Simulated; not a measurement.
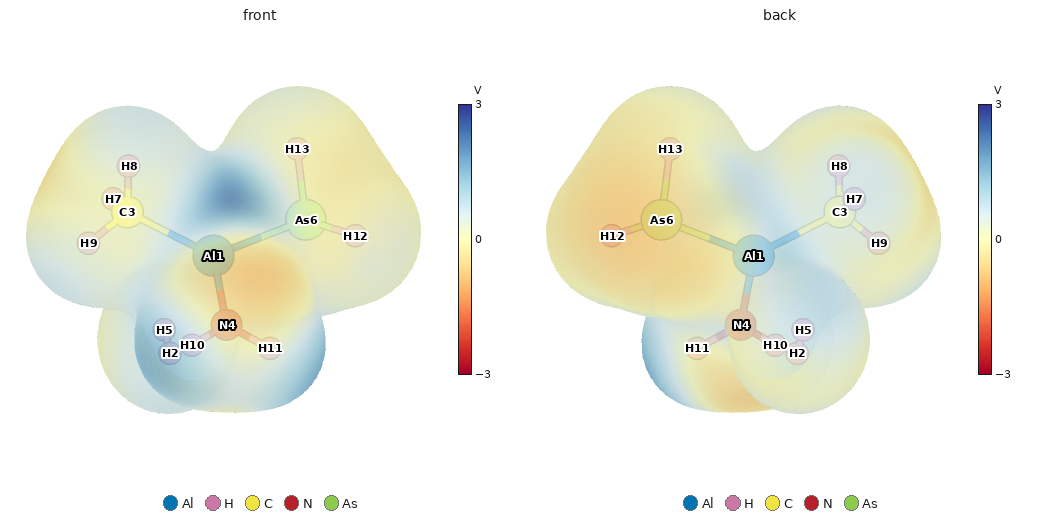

*CH7AlAsN···H2. The molecular electrostatic potential painted on the density surface at 0.002 e/bohr³, seen from the front and from behind; red is negative and blue positive.*

The product side of a reaction path; geometry: PBE0-D4/def2-TZVP.

These are results of RKS PBE0-D4/def2-TZVPP, not measurements.

```yaml
atoms:
  - { symbol: Al, position_ang: [0.1330, -0.2105, 0.1874] }
  - { symbol: H, position_ang: [-2.1564, 1.0863, -0.7240] }
  - { symbol: C, position_ang: [1.2512, 1.3109, -0.2992] }
  - { symbol: N, position_ang: [-0.7637, -0.2000, 1.7155] }
  - { symbol: H, position_ang: [-1.9271, 1.1146, -1.4363] }
  - { symbol: As, position_ang: [-0.1257, -2.1596, -1.2563] }
  - { symbol: H, position_ang: [1.1504, 1.5593, -1.3597] }
  - { symbol: H, position_ang: [2.3087, 1.0871, -0.1254] }
  - { symbol: H, position_ang: [1.0042, 2.2046, 0.2806] }
  - { symbol: H, position_ang: [-0.7653, 0.5599, 2.3770] }
  - { symbol: H, position_ang: [-1.3168, -0.9653, 2.0652] }
  - { symbol: H, position_ang: [-0.1811, -3.0948, -0.0549] }
  - { symbol: H, position_ang: [1.3886, -2.2926, -1.3699] }
```

Where is the surface potential most negative and most positive?

The most negative region (about −0.8 V) lies over N4 and As6, the most positive (about +1.9 V) over Al1.

Run time: the PBE0-D4/def2-TZVPP run behind this (13 atoms in its input) took 2 s (wall time) on 8 threads of AMD EPYC 7B13. The command was `dft run in.yaml --threads 8 --pin off --events-out ev --progress --plain --max-ram 19148MiB`. The host was shared, so the time is rough. The program was a development build.
